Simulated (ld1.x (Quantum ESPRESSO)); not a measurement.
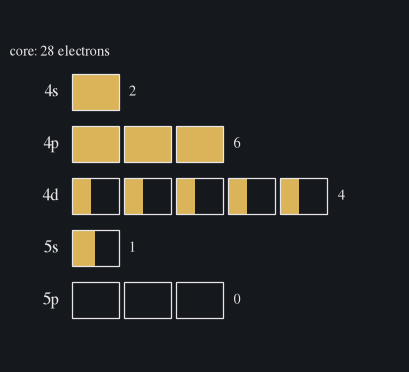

The valence shells of the reference configuration: a box for each of the 2l + 1 orbitals, shaded by the share of the shell that is filled, with the electron count at the right.

**Pseudopotential generation for Nb (part 1 of 2)**

Niobium (Nb, Z = 41), core [Ar] 3d10, reference valence 4s2 4p6 4d4 5s1 5p0, valence charge 13. Computed at this level: TM semilocal potential, revPBE, scalar-relativistic, made with ld1.x (Quantum ESPRESSO) 7.5.

## Summary

- outcome: generated; the pseudo-atom misses its reference levels by up to 0.48 eV (5s, which has no pseudo-wave of its own)
- reference test: the pseudo-atom misses its own reference levels by up to 0.48 eV
- cutoffs needed: 70 Ry and 110 Ry (the cutoffs, on a coarse ladder, from which the occupation-weighted sum of valence levels, in a spherical-Bessel basis at the reference potential, stays within 10 and 1 mRy of its value at 400 Ry); ghost states and empty shells don't enter this sum
- ghost test: no ghost state below the valence levels in the s, d, p channels (spherical-Bessel basis up to 400 Ry, 20 bohr box)
- largest excitation error: -1359 meV (all-electron minus pseudo) for 4s2 4p6 4d2 5s0 5p0, out of 7 test configurations
- range over which the phases arctan(r u′/u) at the test radius agree within 0.05 rad (a looser test near the poles than one of phase shifts): s: up to about -0.4 Ry; p: up to about 3.8 Ry; d: over the whole range computed
- hardware: 1 CPU thread, shared host
- wall time: 1.3 s

## Notes

An excitation error of 1359 meV in its own tests makes this a poorly transferable potential.

## The input
```
 &input
   title='Nb', zed=41., rel=1, dft='REVPBE', iswitch=3,
   config='[Kr] 4d4 5s1 5p0',
   nld=3, rlderiv=1.80, eminld=-6.0, emaxld=5.0, deld=0.02
 /
 &inputp
   pseudotype=1, tm=.true., lloc=1,
   nlcc=.false.,
   file_pseudopw='Nb.pp', file_wfcaegen='ae.wfc', file_wfcncgen='nc.wfc'
 /
3
4S  1  0   2.00   0.00  1.65  1.65  0.0
4D  3  2   4.00   0.00  1.55  1.55  0.0
4P  2  1   6.00   0.00  1.35  1.35  0.0
 &test
   configts(1)='4s2 4p6 4d4 5s1 5p0'
 /
```

## Input of the test run
```
 &input
   title='Nb', zed=41., rel=1, dft='REVPBE', iswitch=2,
   config='[Kr] 4d4 5s1 5p0'
 /
 &test
   file_pseudo='Nb.pp', nconf=8,
   configts(1)='4s2 4p6 4d4 5s1 5p0',
   configts(2)='4s2 4p6 4d4 5s0 5p0',
   configts(3)='4s2 4p6 4d3 5s0 5p0',
   configts(4)='4s2 4p6 4d2 5s0 5p0',
   configts(5)='4s2 4p6 4d4 5s0.5 5p0',
   configts(6)='4s2 4p6 4d3 5s1 5p0',
   configts(7)='4s2 4p5 4d4 5s1 5p0',
   configts(8)='4s2 4p6 4d3 5s2 5p0'
 /
```

Launched with:
```bash
ld1.x < Nb.in > Nb.out
```

## Output
```
     Program LD1 v.7.5
     --------------------------- All-electron run ----------------------------

     Nb
     scalar relativistic calculation

     atomic number is 41.00
     dft =REVPBE   lsd =0 sic =0 latt =0  beta=0.20 tr2=1.0E-14
     Exchange-correlation= REVPBE
                           (   1   4   4   4   0   0   0)
     mesh =1227 r(mesh) = 100.62774 a.u. xmin = -7.00 dx = 0.01250
     1 Ry =  13.60569312 eV, c = 137.03599908

     n l     nl                  e(Ry)          e(Ha)          e(eV)
     1 0     1S 1( 2.00)     -1382.4722      -691.2361    -18809.4926
     2 0     2S 1( 2.00)      -193.3720       -96.6860     -2630.9596
     2 1     2P 1( 6.00)      -172.6411       -86.3206     -2348.9019
     3 0     3S 1( 2.00)       -32.2666       -16.1333      -439.0093
     3 1     3P 1( 6.00)       -25.4902       -12.7451      -346.8123
     4 0     4S 1( 2.00)        -4.2884        -2.1442       -58.3463
     4 1     4P 1( 6.00)        -2.5345        -1.2672       -34.4835
     3 2     3D 1(10.00)       -14.4218        -7.2109      -196.2180
     4 2     4D 1( 4.00)        -0.2197        -0.1099        -2.9894
     5 0     5S 1( 1.00)        -0.2870        -0.1435        -3.9042
     5 1     5P 1( 0.00)        -0.0791        -0.0396        -1.0763

     final scf error:  5.9E-15 reached in  32 iterations

     Etot =   -7639.620497 Ry,   -3819.810248 Ha, -103942.332052 eV

     Ekin =    7866.047223 Ry,    3933.023612 Ha,  107023.024612 eV
     Encl =  -18404.967368 Ry,   -9202.483684 Ha, -250412.337944 eV
     Eh   =    3137.038364 Ry,    1568.519182 Ha,   42681.581299 eV
     Exc  =    -237.738716 Ry,    -118.869358 Ha,   -3234.600018 eV

     normalization and overlap integrals

     s(1S/1S) =  1.000000  <r> =   0.0361  <r2> =    0.0018  r(max) =   0.0235
     s(2S/2S) =  1.000000  <r> =   0.1580  <r2> =    0.0294  r(max) =   0.1335
     s(2P/2P) =  1.000000  <r> =   0.1377  <r2> =    0.0232  r(max) =   0.1066
     s(3S/3S) =  1.000000  <r> =   0.4431  <r2> =    0.2250  r(max) =   0.3961
     s(3P/3P) =  1.000000  <r> =   0.4457  <r2> =    0.2314  r(max) =   0.3912
     s(4S/4S) =  1.000000  <r> =   1.1597  <r2> =    1.5257  r(max) =   1.0371
     s(4P/4P) =  1.000000  <r> =   1.3035  <r2> =    1.9522  r(max) =   1.1179
     s(3D/3D) =  1.000000  <r> =   0.4329  <r2> =    0.2260  r(max) =   0.3367
     s(4D/4D) =  1.000000  <r> =   2.2127  <r2> =    6.2694  r(max) =   1.4902
     s(5S/5S) =  1.000000  <r> =   3.7441  <r2> =   16.1670  r(max) =   3.0769
     s(5P/5P) =  1.000000  <r> =   5.6325  <r2> =   37.6260  r(max) =   4.2585

     ------------------------ End of All-electron run ------------------------

     --------------------- Generating NC pseudopotential ---------------------

      Generating local pot.: lloc=1, matching radius rcloc =   1.3500

      Wfc   4S  rcut= 1.668  Using Troullier-Martins method

      Wfc   4D  rcut= 1.547  Using Troullier-Martins method

     ------------------- End of pseudopotential generation -------------------

     --------------------------- All-electron run ----------------------------

     Nb
     scalar relativistic calculation

     atomic number is 41.00
     dft =REVPBE   lsd =0 sic =0 latt =0  beta=0.20 tr2=1.0E-14
     Exchange-correlation= REVPBE
                           (   1   4   4   4   0   0   0)
     mesh =1227 r(mesh) = 100.62774 a.u. xmin = -7.00 dx = 0.01250
     1 Ry =  13.60569312 eV, c = 137.03599908

     n l     nl                  e(Ry)          e(Ha)          e(eV)
     1 0     1S 1( 2.00)     -1382.4722      -691.2361    -18809.4926
     2 0     2S 1( 2.00)      -193.3720       -96.6860     -2630.9596
     2 1     2P 1( 6.00)      -172.6411       -86.3206     -2348.9019
     3 0     3S 1( 2.00)       -32.2666       -16.1333      -439.0093
     3 1     3P 1( 6.00)       -25.4902       -12.7451      -346.8123
     4 0     4S 1( 2.00)        -4.2884        -2.1442       -58.3463
     4 1     4P 1( 6.00)        -2.5345        -1.2672       -34.4835
     3 2     3D 1(10.00)       -14.4218        -7.2109      -196.2180
     4 2     4D 1( 4.00)        -0.2197        -0.1099        -2.9894
     5 0     5S 1( 1.00)        -0.2870        -0.1435        -3.9042
     5 1     5P 1( 0.00)        -0.0791        -0.0396        -1.0763

     final scf error:  5.9E-15 reached in  32 iterations

     Etot =   -7639.620497 Ry,   -3819.810248 Ha, -103942.332052 eV

     Ekin =    7866.047223 Ry,    3933.023612 Ha,  107023.024612 eV
     Encl =  -18404.967368 Ry,   -9202.483684 Ha, -250412.337944 eV
     Eh   =    3137.038364 Ry,    1568.519182 Ha,   42681.581299 eV
     Exc  =    -237.738716 Ry,    -118.869358 Ha,   -3234.600018 eV

     normalization and overlap integrals

     s(1S/1S) =  1.000000  <r> =   0.0361  <r2> =    0.0018  r(max) =   0.0235
     s(2S/2S) =  1.000000  <r> =   0.1580  <r2> =    0.0294  r(max) =   0.1335
     s(2P/2P) =  1.000000  <r> =   0.1377  <r2> =    0.0232  r(max) =   0.1066
     s(3S/3S) =  1.000000  <r> =   0.4431  <r2> =    0.2250  r(max) =   0.3961
     s(3P/3P) =  1.000000  <r> =   0.4457  <r2> =    0.2314  r(max) =   0.3912
     s(4S/4S) =  1.000000  <r> =   1.1597  <r2> =    1.5257  r(max) =   1.0371
     s(4P/4P) =  1.000000  <r> =   1.3035  <r2> =    1.9522  r(max) =   1.1179
     s(3D/3D) =  1.000000  <r> =   0.4329  <r2> =    0.2260  r(max) =   0.3367
     s(4D/4D) =  1.000000  <r> =   2.2127  <r2> =    6.2694  r(max) =   1.4902
     s(5S/5S) =  1.000000  <r> =   3.7441  <r2> =   16.1670  r(max) =   3.0769
     s(5P/5P) =  1.000000  <r> =   5.6325  <r2> =   37.6260  r(max) =   4.2585

     ------------------------ End of All-electron run ------------------------

     Computing logarithmic derivative in   1.80886
     Computing logarithmic derivative in   1.80886
     Computing the partial wave expansion
     R is outside the sphere for l=    0 j= 0.00
       no projector for channel:   1
     R is outside the sphere for l=    2 j= 0.00

     ---------------------- Testing the pseudopotential ----------------------

     Nb
     scalar relativistic calculation

     atomic number is 41.00   valence charge is 13.00
     dft =REVPBE   lsd =0 sic =0 latt =0  beta=0.20 tr2=1.0E-14
     mesh =1227 r(mesh) = 100.62774 xmin = -7.00 dx = 0.01250

     n l     nl             e AE (Ry)        e PS (Ry)    De AE-PS (Ry)
     1 0     4S   1( 2.00)       -4.28837       -4.28838        0.00000
     2 1     4P   1( 6.00)       -2.53449       -2.53452        0.00003
     3 2     4D   1( 4.00)       -0.21972       -0.21971       -0.00001
     2 0     5S   1( 1.00)       -0.28696       -0.32219        0.03524  !
     3 1     5P   1( 0.00)       -0.07911       -0.07969        0.00058

     eps = 5.5E-15  iter = 19

     Etot =   -7639.620497 Ry,   -3819.810248 Ha, -103942.332052 eV
     Etotps =  -114.051639 Ry,     -57.025820 Ha,   -1551.751604 eV

     Ekin =      35.594876 Ry,      17.797438 Ha,     484.292957 eV
     Encl =    -230.162503 Ry,    -115.081251 Ha,   -3131.520378 eV
     Ehrt =      93.025179 Ry,      46.512589 Ha,    1265.672035 eV
     Ecxc =     -13.395216 Ry,      -6.697608 Ha,    -182.251195 eV
     Epseu=       0.886024 Ry,       0.443012 Ha,      12.054977 eV

     ---------------------- End of pseudopotential test ----------------------
```

## Output of the test run (extracts)
```
     ---------------------- Testing the pseudopotential ----------------------

     Nb
     scalar relativistic calculation

     atomic number is 41.00   valence charge is 13.00
     dft =REVPBE   lsd =0 sic =0 latt =0  beta=0.20 tr2=1.0E-14
     mesh =1227 r(mesh) = 100.62774 xmin = -7.00 dx = 0.01250

     n l     nl             e AE (Ry)        e PS (Ry)    De AE-PS (Ry)
     1 0     4S   1( 2.00)       -4.28837       -4.28838        0.00000
     2 1     4P   1( 6.00)       -2.53449       -2.53452        0.00003
     3 2     4D   1( 4.00)       -0.21972       -0.21971       -0.00001
     2 0     5S   1( 1.00)       -0.28696       -0.32219        0.03524  !
     3 1     5P   1( 0.00)       -0.07911       -0.07969        0.00058

     eps = 8.3E-15  iter = 20

     Etot =   -7639.620497 Ry,   -3819.810248 Ha, -103942.332052 eV
     Etotps =  -114.051639 Ry,     -57.025820 Ha,   -1551.751603 eV

     Ekin =      36.063287 Ry,      18.031643 Ha,     490.666009 eV
     Encl =    -230.162502 Ry,    -115.081251 Ha,   -3131.520371 eV
     Ehrt =      93.025178 Ry,      46.512589 Ha,    1265.672031 eV
     Ecxc =     -13.395216 Ry,      -6.697608 Ha,    -182.251194 eV
     Epseu=       0.417614 Ry,       0.208807 Ha,       5.681922 eV

     ---------------------- End of pseudopotential test ----------------------

     ---------------------- Testing the pseudopotential ----------------------

     Nb
     scalar relativistic calculation

     atomic number is 41.00   valence charge is 13.00
     dft =REVPBE   lsd =0 sic =0 latt =0  beta=0.20 tr2=1.0E-14
     mesh =1227 r(mesh) = 100.62774 xmin = -7.00 dx = 0.01250

     n l     nl             e AE (Ry)        e PS (Ry)    De AE-PS (Ry)
     1 0     4S   1( 2.00)       -4.75687       -4.78578        0.02891  !
     2 1     4P   1( 6.00)       -3.00597       -3.03350        0.02753  !
     3 2     4D   1( 4.00)       -0.67759       -0.69811        0.02052  !
     2 0     5S   1( 0.00)       -0.68193       -0.74065        0.05872  !
     3 1     5P   1( 0.00)       -0.41748       -0.42854        0.01106  !

     eps = 8.7E-15  iter = 27

     Etot =   -7639.140938 Ry,   -3819.570469 Ha, -103935.807329 eV
     Etotps =  -113.525547 Ry,     -56.762774 Ha,   -1544.593755 eV
     dEtot_ae =       0.479558 Ry
     dEtot_ps =       0.526092 Ry,   Delta E=      -0.046534 Ry

     Ekin =      36.297195 Ry,      18.148597 Ha,     493.848494 eV
     Encl =    -223.875810 Ry,    -111.937905 Ha,   -3045.985566 eV
     Ehrt =      86.836072 Ry,      43.418036 Ha,    1181.464944 eV
     Ecxc =     -13.151638 Ry,      -6.575819 Ha,    -178.937153 eV
     Epseu=       0.368634 Ry,       0.184317 Ha,       5.015525 eV

     ---------------------- End of pseudopotential test ----------------------

     ---------------------- Testing the pseudopotential ----------------------

     Nb
     scalar relativistic calculation

     atomic number is 41.00   valence charge is 13.00
     dft =REVPBE   lsd =0 sic =0 latt =0  beta=0.20 tr2=1.0E-14
     mesh =1227 r(mesh) = 100.62774 xmin = -7.00 dx = 0.01250

     n l     nl             e AE (Ry)        e PS (Ry)    De AE-PS (Ry)
     1 0     4S   1( 2.00)       -5.57301       -5.60809        0.03508  !
     2 1     4P   1( 6.00)       -3.80842       -3.84221        0.03379  !
     3 2     4D   1( 3.00)       -1.39768       -1.42468        0.02700  !
     2 0     5S   1( 0.00)       -1.23270       -1.31892        0.08622  !
     3 1     5P   1( 0.00)       -0.89343       -0.90993        0.01650  !

     eps = 1.4E-15  iter = 21

     Etot =   -7638.115410 Ry,   -3819.057705 Ha, -103921.854302 eV
     Etotps =  -112.476111 Ry,     -56.238056 Ha,   -1530.315457 eV
     dEtot_ae =       1.505087 Ry
     dEtot_ps =       1.575528 Ry,   Delta E=      -0.070441 Ry

     Ekin =      34.890567 Ry,      17.445284 Ha,     474.710352 eV
     Encl =    -212.901466 Ry,    -106.450733 Ha,   -2896.672013 eV
     Ehrt =      77.602634 Ry,      38.801317 Ha,    1055.837623 eV
     Ecxc =     -12.490044 Ry,      -6.245022 Ha,    -169.935700 eV
     Epseu=       0.422197 Ry,       0.211098 Ha,       5.744281 eV

     ---------------------- End of pseudopotential test ----------------------

     ---------------------- Testing the pseudopotential ----------------------

     Nb
     scalar relativistic calculation

     atomic number is 41.00   valence charge is 13.00
     dft =REVPBE   lsd =0 sic =0 latt =0  beta=0.20 tr2=1.0E-14
     mesh =1227 r(mesh) = 100.62774 xmin = -7.00 dx = 0.01250

     n l     nl             e AE (Ry)        e PS (Ry)    De AE-PS (Ry)
     1 0     4S   1( 2.00)       -6.53362       -6.57232        0.03870  !
     2 1     4P   1( 6.00)       -4.74724       -4.78460        0.03736  !
     3 2     4D   1( 2.00)       -2.24358       -2.27514        0.03156  !
     2 0     5S   1( 0.00)       -1.86948       -1.99137        0.12189  !
     3 1     5P   1( 0.00)       -1.45941       -1.48092        0.02151  !

     eps = 7.3E-15  iter = 19

     Etot =   -7636.303849 Ry,   -3818.151925 Ha, -103897.206766 eV
     Etotps =  -110.635108 Ry,     -55.317554 Ha,   -1505.267323 eV
     dEtot_ae =       3.316647 Ry
     dEtot_ps =       3.416532 Ry,   Delta E=      -0.099884 Ry

     Ekin =      32.678412 Ry,      16.339206 Ha,     444.612439 eV
     Encl =    -199.838659 Ry,     -99.919330 Ha,   -2718.943470 eV
     Ehrt =      67.647518 Ry,      33.823759 Ha,     920.391371 eV
     Ecxc =     -11.658549 Ry,      -5.829274 Ha,    -158.622638 eV
     Epseu=       0.536171 Ry,       0.268085 Ha,       7.294974 eV

     ---------------------- End of pseudopotential test ----------------------
```

(Continued in part 2.)
